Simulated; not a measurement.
# Be2Ag3F: a trial structure relaxed, part 3 of 3

The task: take a trial cell of Be2Ag3F to zero force and stress.

DFT PBE, scalar-relativistic, plane waves, PAW.

## (6) Final relaxation

The end of the coarse run is made exact in the group found at a tolerance of 0.06 Å and reduced to its primitive cell.

The input, input.yaml:

```yaml
crystal:
  lattice:
    - [5.464313347, 0.0, 0.0]
    - [-2.7321566735, 4.7322341727, 0.0]
    - [0.0, 0.0, 3.7566362562]
  atoms:
    - { symbol: Be, position: [0.3333333333, 0.6666666667, 0.0] }
    - { symbol: Be, position: [0.6666666667, 0.3333333333, 0.0] }
    - { symbol: Ag, position: [0.5, 0.0, 0.5] }
    - { symbol: Ag, position: [0.5, 0.5, 0.5] }
    - { symbol: Ag, position: [0.0, 0.5, 0.5] }
    - { symbol: F, position: [0.0, 0.0, 0.0] }
basis:
  ecutwfc: 420
kpoints:
  mp_grid: { grid: [12, 12, 10] }
hamiltonian:
  xc: pbe
scf:
  occupations: { method: gaussian, width: 0.1 }
output:
  forces: true
  stress: true
  eigenvalues: true
relax:
  adjacent_minimum: "off"
  f_tol: 0.01
  max_steps: 80
  cell: { stress_tol: 0.05 }
```

Run with:

```console
$ dft run input.yaml --threads 1 --pin off --max-ram 2048MiB --backend cpu --events-out ev --progress --plain --runs-dir out
```

Standard output:

```text
Warning: RAYON_NUM_THREADS=1 ignored (pool sized by the plan → 1); use --threads N
Engine: dft, x86_64-unknown-linux-gnu
Pseudopotentials: kind: paw
Pseudopotential: Be, paw, valence charge 2, recommended cutoff 420 eV (normal), Be.paw
Pseudopotential: Ag, paw, valence charge 19, recommended cutoff 420 eV (normal), Ag.paw
Pseudopotential: F, paw, valence charge 7, recommended cutoff 420 eV (normal), F.paw
Functional definition: PBE
  parameter kappa = 0.804
  parameter beta = 0.06672455060314922
  exchange = pbe_x(kappa = kappa, mu = beta*pi^2/3)
  correlation = pbe_c(beta = beta)
Crystal: 6 atoms, lattice volume = 97.141 Å³
Basis set: ecut = 420 eV, 1867 PW (Γ), exchange–correlation on 80×80×54 points (8 copies of the dense FFT grid, shifted against one another)
Bands: 41, of which v1, the nominal top of the filled ones, is band 34 counted from 1 (33 counted from 0)
Symmetry: 24 space group operations
Space group: P6/mmm (ITA 191), of the structure as read, at distance tolerance 4.6e-5 Å
k-points: 114 of 1440
Non-local potential: Be, projectors of the file, l = 0: 2, l = 1: 2, l = 2: 1
Non-local potential: Ag, projectors of the file, l = 0: 3, l = 1: 2, l = 2: 2, l = 3: 1
Non-local potential: F, projectors of the file, l = 0: 2, l = 1: 2, l = 2: 1
PAW form: soft (Blöchl's): semilocal exchange-correlation on the pseudo side does not see the compensation charge
PAW one-centre angular grid: Be, 110 points (default); XC on 64 Gauss nodes
PAW one-centre angular grid: Ag, 590 points (default); XC on 64 Gauss nodes
PAW one-centre angular grid: F, 110 points (default); XC on 64 Gauss nodes
Initial density: superposition of atomic densities (neutral atoms: chi_scale 0, normalization atom), corrected by the library's trained network
Initial wavefunctions: pseudopotential atomic-orbital guess
Functional: x = pbe(κ = 0.804, μ = 0.2195149727645171), c = pbe(β = 0.06672455060314922)
SCF iter   1: F=—  HF=-23762.008443 eV  |F-HF|=—  |Δ(HF+E_count)|=         —  Δρ=8.49e-3  dr2=8.52e-2  ethr=1.77e-3  ⟨swp⟩=6.8  Hψ=19581  notcnv=0  defer=10
preconditioner: auto → LDOS  [metal: Δε(μ)=0.010 eV  Ē_g=8.993 eV  σ=0.100 eV  W_gap=0.06  n_scr=26 (ndim 8)  ℏωp=25.0 eV  f_vac=0.030  D(μ)=2.18/eV (n_scr^D=8)  β→1.0]
SCF iter   2: F=—  HF=-23761.996497 eV  |F-HF|=—  |Δ(HF+E_count)|=   1.19e-2  Δρ=3.12e-3  dr2=7.93e-3  ethr=1.25e-4  ⟨swp⟩=2.0  Hψ=6251  notcnv=0  defer=14
SCF iter   3: F=—  HF=-23761.996075 eV  |F-HF|=—  |Δ(HF+E_count)|=   4.23e-4  Δρ=2.29e-3  dr2=4.37e-3  ethr=1.17e-5  ⟨swp⟩=2.1  Hψ=8313  notcnv=0  defer=17
SCF iter   4: F=—  HF=-23761.995019 eV  |F-HF|=—  |Δ(HF+E_count)|=   1.06e-3  Δρ=7.51e-4  dr2=4.42e-4  ethr=6.43e-6  ⟨swp⟩=2.0  Hψ=6154  notcnv=0  defer=17
SCF iter   5: F=—  HF=-23761.994941 eV  |F-HF|=—  |Δ(HF+E_count)|=   7.83e-5  Δρ=1.54e-4  dr2=2.35e-5  ethr=6.50e-7  ⟨swp⟩=2.8  Hψ=7167  notcnv=0  defer=17
SCF iter   6: F=—  HF=-23761.994868 eV  |F-HF|=—  |Δ(HF+E_count)|=   7.28e-5  Δρ=3.36e-5  dr2=9.25e-7  ethr=3.46e-8  ⟨swp⟩=2.1  Hψ=6665  notcnv=0  defer=17
SCF iter   7: F=-23761.994868 eV  HF=-23761.994868 eV  |F-HF|=3.42e-10  |Δ(HF+E_count)|=   3.99e-8  Δρ=3.81e-6  dr2=1.27e-8  ethr=1.47e-10  ⟨swp⟩=9.0  Hψ=20181  notcnv=0
SCF 1 converged in 7 iterations: F = -23761.994868 eV  dr2 = 1.27e-8
relax step   1: F+E_penalty+E_count = -23761.99486800 eV  Δ(F+E_penalty+E_count) = +0.000e0 eV  max|allowed force component| = 3.855e-18 eV/Å  Δτ_max = 0.0000 Å  P = +0.122 GPa  Ω = 97.141 Å³  (7 SCF iters, dr2 threshold 1.00e-7 eV, accepted)
Crystal: 6 atoms, lattice volume = 97.140 Å³
Initial density: handed on by an earlier stage of this run
Initial wavefunctions: those handed on with the density
iter 1 solved again at ethr=1.08e-6 eV; its pass at ethr=3.10e-3 eV (dr2=7.36e-4 eV) is discarded
SCF iter   1: F=—  HF=-23761.999047 eV  |F-HF|=—  |Δ(HF+E_count)|=         —  Δρ=7.28e-4  dr2=8.32e-4  ethr=1.08e-6  ⟨swp⟩=2.7  Hψ=23642  notcnv=0
preconditioner: auto → LDOS  [metal: Δε(μ)=0.003 eV  Ē_g=8.999 eV  σ=0.100 eV  W_gap=0.02  n_scr=26 (ndim 8)  ℏωp=25.0 eV  f_vac=0.030  D(μ)=2.13/eV (n_scr^D=8)  β→1.0]
SCF iter   2: F=—  HF=-23761.998846 eV  |F-HF|=—  |Δ(HF+E_count)|=   2.02e-4  Δρ=4.75e-4  dr2=1.65e-4  ethr=1.08e-6  ⟨swp⟩=2.0  Hψ=7028  notcnv=0
SCF iter   3: F=—  HF=-23761.998789 eV  |F-HF|=—  |Δ(HF+E_count)|=   5.70e-5  Δρ=3.81e-4  dr2=1.24e-4  ethr=2.43e-7  ⟨swp⟩=2.0  Hψ=8541  notcnv=0
SCF iter   4: F=—  HF=-23761.998757 eV  |F-HF|=—  |Δ(HF+E_count)|=   3.13e-5  Δρ=9.30e-5  dr2=8.66e-6  ethr=1.82e-7  ⟨swp⟩=2.0  Hψ=6203  notcnv=0
SCF iter   5: F=-23761.998755 eV  HF=-23761.998755 eV  |F-HF|=2.20e-7  |Δ(HF+E_count)|=   1.89e-6  Δρ=1.65e-5  dr2=2.57e-7  ethr=8.82e-10  ⟨swp⟩=3.2  Hψ=18200  notcnv=0
SCF 2 converged in 5 iterations: F = -23761.998755 eV  dr2 = 2.57e-7
relax step   2: F+E_penalty+E_count = -23761.99875518 eV  Δ(F+E_penalty+E_count) = -3.887e-3 eV  max|allowed force component| = 5.011e-17 eV/Å  Δτ_max = 0.0000 Å  P = +0.178 GPa  Ω = 97.140 Å³  energy of the carried Pulay correction = -4.864e-5 eV  (5 SCF iters, dr2 threshold 6.00e-7 eV, accepted)
Crystal: 6 atoms, lattice volume = 97.801 Å³
Basis set: ecut = 420 eV, 1891 PW (Γ), exchange–correlation on 80×80×54 points (8 copies of the dense FFT grid, shifted against one another)
iter 1 solved again at ethr=7.45e-6 eV; its pass at ethr=3.10e-3 eV (dr2=5.07e-3 eV) is discarded
SCF iter   1: F=—  HF=-23761.999846 eV  |F-HF|=—  |Δ(HF+E_count)|=         —  Δρ=1.87e-3  dr2=5.09e-3  ethr=7.45e-6  ⟨swp⟩=2.0  Hψ=22743  notcnv=0
preconditioner: auto → LDOS  [metal: Δε(μ)=0.003 eV  Ē_g=8.969 eV  σ=0.100 eV  W_gap=0.02  n_scr=26 (ndim 8)  ℏωp=24.9 eV  f_vac=0.031  D(μ)=2.11/eV (n_scr^D=8)  β→1.0]
SCF iter   2: F=—  HF=-23761.998889 eV  |F-HF|=—  |Δ(HF+E_count)|=   9.57e-4  Δρ=1.05e-3  dr2=8.65e-4  ethr=7.45e-6  ⟨swp⟩=2.0  Hψ=7135  notcnv=0
SCF iter   3: F=—  HF=-23761.998813 eV  |F-HF|=—  |Δ(HF+E_count)|=   7.59e-5  Δρ=7.78e-4  dr2=5.19e-4  ethr=1.27e-6  ⟨swp⟩=2.1  Hψ=8552  notcnv=0
SCF iter   4: F=—  HF=-23761.998660 eV  |F-HF|=—  |Δ(HF+E_count)|=   1.53e-4  Δρ=3.17e-4  dr2=8.73e-5  ethr=7.63e-7  ⟨swp⟩=2.7  Hψ=6891  notcnv=0
SCF iter   5: F=—  HF=-23761.998640 eV  |F-HF|=—  |Δ(HF+E_count)|=   1.98e-5  Δρ=6.49e-5  dr2=4.12e-6  ethr=1.28e-7  ⟨swp⟩=2.0  Hψ=6568  notcnv=0
SCF iter   6: F=-23761.998639 eV  HF=-23761.998639 eV  |F-HF|=4.71e-8  |Δ(HF+E_count)|=   9.39e-7  Δρ=8.44e-6  dr2=6.44e-8  ethr=8.82e-10  ⟨swp⟩=3.0  Hψ=17850  notcnv=0
SCF 3 converged in 6 iterations: F = -23761.998639 eV  dr2 = 6.44e-8
relax step   3: F+E_penalty+E_count = -23761.99863904 eV  Δ(F+E_penalty+E_count) = +1.161e-4 eV  max|allowed force component| = 5.551e-17 eV/Å  Δτ_max = 0.0000 Å  P = -0.291 GPa  Ω = 97.801 Å³  energy of the carried Pulay correction = -7.876e-4 eV  (6 SCF iters, dr2 threshold 6.00e-7 eV, accepted)
Crystal: 6 atoms, lattice volume = 97.360 Å³
iter 1 solved again at ethr=2.49e-6 eV; its pass at ethr=3.10e-3 eV (dr2=1.69e-3 eV) is discarded
SCF iter   1: F=—  HF=-23761.999810 eV  |F-HF|=—  |Δ(HF+E_count)|=         —  Δρ=1.13e-3  dr2=1.76e-3  ethr=2.49e-6  ⟨swp⟩=2.5  Hψ=17978  notcnv=0
preconditioner: auto → LDOS  [metal: Δε(μ)=0.011 eV  Ē_g=8.969 eV  σ=0.100 eV  W_gap=0.06  n_scr=26 (ndim 8)  ℏωp=25.0 eV  f_vac=0.030  D(μ)=2.12/eV (n_scr^D=8)  β→1.0]
SCF iter   2: F=—  HF=-23761.999513 eV  |F-HF|=—  |Δ(HF+E_count)|=   2.97e-4  Δρ=4.34e-4  dr2=1.46e-4  ethr=2.49e-6  ⟨swp⟩=2.0  Hψ=7182  notcnv=0
SCF iter   3: F=—  HF=-23761.999466 eV  |F-HF|=—  |Δ(HF+E_count)|=   4.72e-5  Δρ=4.06e-4  dr2=1.32e-4  ethr=2.15e-7  ⟨swp⟩=2.0  Hψ=8557  notcnv=0
SCF iter   4: F=—  HF=-23761.999433 eV  |F-HF|=—  |Δ(HF+E_count)|=   3.23e-5  Δρ=1.29e-4  dr2=1.27e-5  ethr=1.94e-7  ⟨swp⟩=2.2  Hψ=6492  notcnv=0
SCF iter   5: F=—  HF=-23761.999431 eV  |F-HF|=—  |Δ(HF+E_count)|=   2.59e-6  Δρ=2.31e-5  dr2=5.03e-7  ethr=1.86e-8  ⟨swp⟩=2.0  Hψ=6702  notcnv=0
SCF iter   6: F=-23761.999431 eV  HF=-23761.999431 eV  |F-HF|=3.23e-9  |Δ(HF+E_count)|=   7.65e-8  Δρ=2.76e-6  dr2=6.64e-9  ethr=3.26e-10  ⟨swp⟩=4.2  Hψ=15528  notcnv=0
SCF 4 converged in 6 iterations: F = -23761.999431 eV  dr2 = 6.64e-9
relax step   4: F+E_penalty+E_count = -23761.99943063 eV  Δ(F+E_penalty+E_count) = -7.916e-4 eV  max|allowed force component| = 4.626e-17 eV/Å  Δτ_max = 0.0000 Å  P = +0.053 GPa  Ω = 97.360 Å³  energy of the carried Pulay correction = -3.222e-4 eV  (6 SCF iters, dr2 threshold 2.21e-7 eV, accepted)
Crystal: 6 atoms, lattice volume = 97.420 Å³
iter 1 solved again at ethr=5.00e-8 eV; its pass at ethr=3.10e-3 eV (dr2=3.40e-5 eV) is discarded
SCF iter   1: F=—  HF=-23761.999443 eV  |F-HF|=—  |Δ(HF+E_count)|=         —  Δρ=1.56e-4  dr2=3.28e-5  ethr=5.00e-8  ⟨swp⟩=2.0  Hψ=19657  notcnv=0
preconditioner: auto → LDOS  [metal: Δε(μ)=0.014 eV  Ē_g=8.971 eV  σ=0.100 eV  W_gap=0.08  n_scr=26 (ndim 8)  ℏωp=25.0 eV  f_vac=0.031  D(μ)=2.12/eV (n_scr^D=8)  β→1.0]
SCF iter   2: F=—  HF=-23761.999413 eV  |F-HF|=—  |Δ(HF+E_count)|=   3.03e-5  Δρ=3.53e-5  dr2=8.05e-7  ethr=4.82e-8  ⟨swp⟩=2.0  Hψ=6686  notcnv=0
SCF iter   3: F=—  HF=-23761.999394 eV  |F-HF|=—  |Δ(HF+E_count)|=   1.88e-5  Δρ=3.11e-5  dr2=6.59e-7  ethr=1.18e-9  ⟨swp⟩=2.0  Hψ=8048  notcnv=0
SCF iter   4: F=—  HF=-23761.999394 eV  |F-HF|=—  |Δ(HF+E_count)|=   1.61e-7  Δρ=6.54e-6  dr2=2.79e-8  ethr=9.69e-10  ⟨swp⟩=2.0  Hψ=6951  notcnv=0
SCF iter   5: F=-23761.999394 eV  HF=-23761.999394 eV  |F-HF|=7.24e-10  |Δ(HF+E_count)|=   2.72e-9  Δρ=8.81e-7  dr2=7.49e-10  ethr=2.08e-11  ⟨swp⟩=4.2  Hψ=15221  notcnv=0
SCF 5 converged in 5 iterations: F = -23761.999394 eV  dr2 = 7.49e-10
relax step   5: F+E_penalty+E_count = -23761.99939390 eV  Δ(F+E_penalty+E_count) = +3.672e-5 eV  max|allowed force component| = 5.551e-17 eV/Å  Δτ_max = 0.0000 Å  P = +0.000 GPa  Ω = 97.420 Å³  energy of the carried Pulay correction = -3.819e-4 eV  (5 SCF iters, dr2 threshold 1.42e-8 eV, accepted)
Initial wavefunctions: pseudopotential atomic-orbital guess (no wavefunctions were taken with the density)
iter 1 solved again at ethr=7.07e-7 eV; its pass at ethr=3.10e-3 eV (dr2=4.81e-4 eV) is discarded
SCF iter   1: F=—  HF=-23761.999971 eV  |F-HF|=—  |Δ(HF+E_count)|=         —  Δρ=6.84e-5  dr2=6.15e-7  ethr=7.07e-7  ⟨swp⟩=2.9  Hψ=29857  notcnv=0
eigensolver tolerance schedule: the retry pair's looser diagonalisation over-reported the residual by 781.34 of it (diagonalisation noise at 0.22 of the residual, at the tolerance the schedule requests for it); recorded, not acted on — ethr = c·dr2/N_el stays at c = 1.0e-1
preconditioner: auto → LDOS  [metal: Δε(μ)=0.013 eV  Ē_g=8.970 eV  σ=0.100 eV  W_gap=0.07  n_scr=26 (ndim 8)  ℏωp=25.0 eV  f_vac=0.031  D(μ)=2.12/eV (n_scr^D=8)  β→1.0]
SCF iter   2: F=—  HF=-23761.999932 eV  |F-HF|=—  |Δ(HF+E_count)|=   3.92e-5  Δρ=1.24e-5  dr2=6.43e-8  ethr=9.04e-10  ⟨swp⟩=2.9  Hψ=8872  notcnv=0
SCF iter   3: F=—  HF=-23761.999932 eV  |F-HF|=—  |Δ(HF+E_count)|=   1.05e-8  Δρ=3.35e-6  dr2=8.02e-9  ethr=9.46e-11  ⟨swp⟩=2.0  Hψ=7167  notcnv=0
SCF iter   4: F=—  HF=-23761.999932 eV  |F-HF|=—  |Δ(HF+E_count)|=   1.30e-9  Δρ=1.48e-6  dr2=1.77e-9  ethr=1.18e-11  ⟨swp⟩=2.0  Hψ=8167  notcnv=0
SCF iter   5: F=—  HF=-23761.999932 eV  |F-HF|=—  |Δ(HF+E_count)|=  4.58e-10  Δρ=3.93e-7  dr2=1.15e-10  ethr=2.60e-12  ⟨swp⟩=2.1  Hψ=6859  notcnv=0
SCF iter   6: F=-23761.999932 eV  HF=-23761.999932 eV  |F-HF|=1.09e-11  |Δ(HF+E_count)|=  1.09e-11  Δρ=6.78e-8  dr2=5.27e-12  ethr=1.00e-12  ⟨swp⟩=4.4  Hψ=15733  notcnv=0
SCF 6 converged in 6 iterations: F = -23761.999932 eV  dr2 = 5.27e-12
relax step   6: F+E_penalty+E_count = -23761.99993170 eV  Δ(F+E_penalty+E_count) = -5.378e-4 eV  max|allowed force component| = 3.701e-17 eV/Å  Δτ_max = 0.0000 Å  P = +0.009 GPa  Ω = 97.420 Å³  stress off target by 3.38e-2 GPa  SCF on the basis re-selected at this cell (its energy is not comparable with the rows above)  (6 SCF iters)
basis re-selected at this cell: Δ(F+E_penalty+E_count) = -5.378e-4 eV, ΔP = +0.008 GPa vs the last step (what re-selecting the basis moved, of the pressure what is left beyond the Pulay correction that the steps carried, after the strain that the cell walked since its last selection, with what the two solves' SCF thresholds leave and, on support functions, any second-order correction that the steps lacked; it is no measure of the basis error at this ecutwfc). This SCF's stress stands 3.38e-2 GPa from its target on what of the cell is left free (relax.cell.stress_tol is 5.00e-2 GPa) and its largest allowed force component is 3.70e-17 eV/Å (relax.f_tol is 1.00e-2 eV/Å): within both
SCF converged after 6 iterations
Free energy (F): -23761.999932 eV
Harris-Foulkes:  -23761.999932 eV  (|F-HF|=1.09e-11)
Internal energy: -23761.989331 eV  (E = F + TS)
E sigma→0 (E₀):  -23761.994631 eV
Entropy (-TS):   -0.010601 eV (-1.767 meV/atom)
Fermi energy:    9.701855 eV
--- Per-component energies (eV) ---
  E_band       = -1127.889425
  E_kinetic    = 1817.242944
  E_local      = -9959.161242  (includes V_loc(G=0)·N_el)
  E_nonlocal   = 319.503398
  E_hartree    = 4417.950500
  E_xc         = -670.212065
  E_vxc        = -843.627457  (∫ρ·V_xc dr)
  E_paw        = -12021.578691  (= ΣΔE_a)
  E_vpaw       = -1297.750825  (= ΣTr[D̂ρ^β])
  E_aug_tail   = 0.002898  (compensation charges beyond the density's cutoff)
  E_ewald      = -7665.737072
  E_smearing   = -0.010601  (= −TS)
  E_closure    = 0.000000  (closes the sum)
  Σ components = -23761.999932   (vs F -23761.999932, Δ=0.00e0)
--- Forces (eV/Å), atoms counted from 1 ---
  atom   1  Be    -0.00000000    -0.00000000    -0.00000000
  atom   2  Be    -0.00000000     0.00000000     0.00000000
  atom   3  Ag    -0.00000000     0.00000000     0.00000000
  atom   4  Ag    -0.00000000     0.00000000     0.00000000
  atom   5  Ag     0.00000000     0.00000000     0.00000000
  atom   6  F      0.00000000     0.00000000     0.00000000
  max |Σ_I F_I| component: 9.25e-18 eV/Å
--- Stress (GPa, compression-positive) ---
       -0.003740       0.000000       0.000000
        0.000000      -0.003740       0.000000
        0.000000       0.000000       0.033787
  P = ⅓ Tr σ = 0.0088 GPa (0.088 kbar)
--- Band table (eV; the first three rows and the last of 114) ---
  k-point 0: bands = ["-82.8160", "-82.7952", "-82.7952", "-46.4889", "-46.3658", "-46.3415", "-46.3415", "-46.3064", "-46.3064", "-46.1087", "-46.1087", "-46.0472", "-10.9767", "1.6263", "2.9730", "3.3481", "3.6206", "3.6206", "4.4087", "4.4087", "4.6216", "4.6216", "4.8144", "5.5989", "5.5989", "5.7141", "5.8715", "5.8715", "6.8607", "6.9801", "6.9801", "7.4335", "7.6194", "10.5666", "10.7656", "10.7656", "11.9879", "11.9879", "16.4803", "17.0948", "18.3484"]
  k-point 1: bands = ["-82.8160", "-82.7952", "-82.7952", "-46.4889", "-46.3660", "-46.3418", "-46.3418", "-46.3063", "-46.3063", "-46.1086", "-46.1086", "-46.0472", "-10.9749", "1.6723", "2.9356", "3.4060", "3.6281", "3.6281", "4.4921", "4.4921", "4.5612", "4.5612", "4.7996", "5.5843", "5.5843", "5.7067", "5.8738", "5.8738", "6.8609", "7.0467", "7.0467", "7.5308", "7.5985", "10.1914", "10.7132", "10.7132", "12.0998", "12.0998", "16.4328", "16.8447", "18.1800"]
  k-point 2: bands = ["-82.8160", "-82.7952", "-82.7952", "-46.4889", "-46.3666", "-46.3423", "-46.3423", "-46.3063", "-46.3063", "-46.1086", "-46.1086", "-46.0472", "-10.9702", "1.7859", "2.8424", "3.5978", "3.6454", "3.6454", "4.4172", "4.4172", "4.7286", "4.7286", "4.7651", "5.5474", "5.5474", "5.6874", "5.8811", "5.8811", "6.8613", "7.2052", "7.2052", "7.5066", "7.7907", "9.3456", "10.5510", "10.5510", "12.4249", "12.4249", "15.4697", "17.0601", "17.0601"]
  k-point 113: bands = ["-82.8055", "-82.8055", "-82.7951", "-46.3914", "-46.3914", "-46.3560", "-46.3560", "-46.3438", "-46.2875", "-46.1277", "-46.0847", "-46.0847", "-10.9574", "3.3516", "3.3516", "3.5800", "3.5800", "4.0625", "4.5301", "4.8026", "4.8026", "4.9666", "4.9666", "4.9891", "5.3041", "5.3724", "5.3724", "5.7904", "6.8634", "6.8634", "7.1098", "7.1098", "7.1301", "8.7830", "8.7830", "9.9414", "11.3919", "15.2211", "15.2211", "16.0828", "16.0828"]
--- Relaxed structure (5 steps of the walk, 5 accepted, 1 SCFs on fresh bases) ---
  F+E_penalty+E_count = -23761.99993170 eV   max|allowed force component| = 3.701e-17 eV/Å   (the final SCF, on the basis selected at the relaxed cell)
  cell:  # Å, volume = 97.4205 Å³
    - [5.434018508587075, -4.88391178551222e-33, -1.9077780412157108e-34]
    - [-2.7170092542935373, 4.705998073071234, -7.30703222176675e-34]
    - [-1.3115697624438826e-34, -6.557848812219414e-34, 3.809582022795725]
  atoms:
    - { symbol: Be, position: [0.33333333333333337, 0.6666666666666669, -2.1382117680737565e-50] }
    - { symbol: Be, position: [0.6666666666666669, 0.3333333333333334, -2.1382117680737565e-50] }
    - { symbol: Ag, position: [0.5, 4.575004731862878e-35, 0.5000000000000001] }
    - { symbol: Ag, position: [0.5, 0.5, 0.5000000000000001] }
    - { symbol: Ag, position: [4.690585366453895e-35, 0.5, 0.5000000000000001] }
    - { symbol: F, position: [-5.166986574975457e-35, -1.51911354030968e-36, 0.0] }
```

It took 2.4 min on 1 thread of Intel Xeon Platinum 8259CL at 2.50GHz (Skylake/Cascade Lake), shared host; peak memory 0.68 GiB.

Relaxation path:

| step | energy from step 1 (eV/cell) | largest force component (eV/Å) | pressure (GPa) | volume (Å³) |
| --- | --- | --- | --- | --- |
| 1 | 0.0000 | 0.0000 | 0.12 | 97.14 |
| 2 | -0.0039 | 0.0000 | 0.18 | 97.14 |
| 3 | -0.0038 | 0.0000 | -0.29 | 97.80 |
| 4 | -0.0046 | 0.0000 | 0.05 | 97.36 |
| 5 | -0.0045 | 0.0000 | 0.00 | 97.42 |
| 6 | -0.0051 | 0.0000 | 0.01 | 97.42 |

Step 1 is the start. Step 6 repeats the geometry before it on a plane-wave basis chosen anew for that cell, so its energy need not be comparable with the rows above.

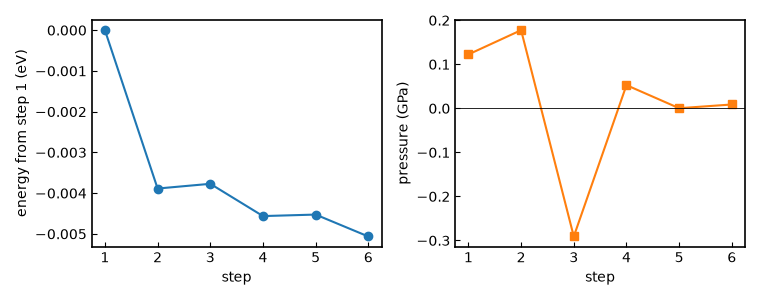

Energy and pressure along the relaxation.

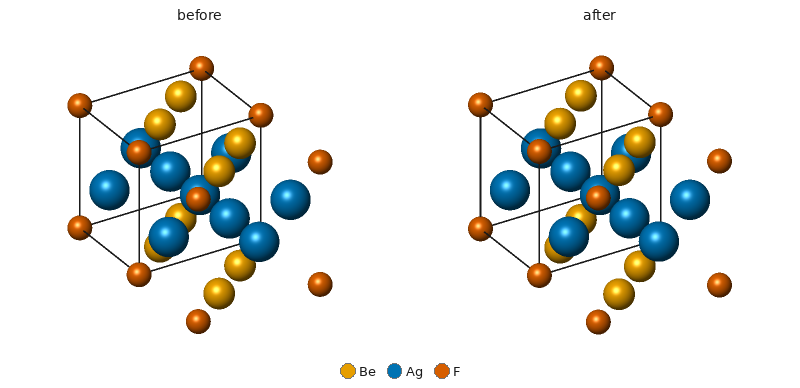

Before and after, at one scale. The change is too small to see at this scale.

|  | before | after | change |
| --- | --- | --- | --- |
| a (Å) | 5.464 | 5.434 | -0.6 % |
| b (Å) | 5.464 | 5.434 | -0.6 % |
| c (Å) | 3.757 | 3.810 | +1.4 % |
| volume (Å³/atom) | 16.19 | 16.24 | +0.3 % |
| shortest distance (Å) | 2.453 | 2.468 | +0.6 % |
| space group (0.01 Å) | P6/mmm | P6/mmm | same |

Forces and stress were held to the start's 24 operations: a distortion of lower symmetry was not tested.

## (7) Results

This closing draws on all 3 parts. Changes of volume or cell count from the first structure of part 1.

| quantity | value |
| --- | --- |
| symmetry at the end (tolerance 0.05 Å) | space group P6/mmm (No. 191) |
| conventional cell | a = 5.434 Å, b = 5.434 Å, c = 3.810 Å, α = 90.00°, β = 90.00°, γ = 120.00° |
| volume | 16.24 Å³/atom |
| energy over the elements (uncorrected; H, N, O, F and Cl as molecules) | +0.13 eV/atom |
| gap on the mesh | none (metal) |

**Reading.** The space group P6/mmm (No. 191) is kept, and the volume per atom grows by 14.2 % from the first guess. The formation energy is positive, so the separate elements lie lower. No finished test with a distortion of lower symmetry is shown, so the end may be a saddle point. A spin-polarised run here lost its starting moments, which speaks against magnetism, though one start doesn't rule it out. Other magnetic orders were not searched.
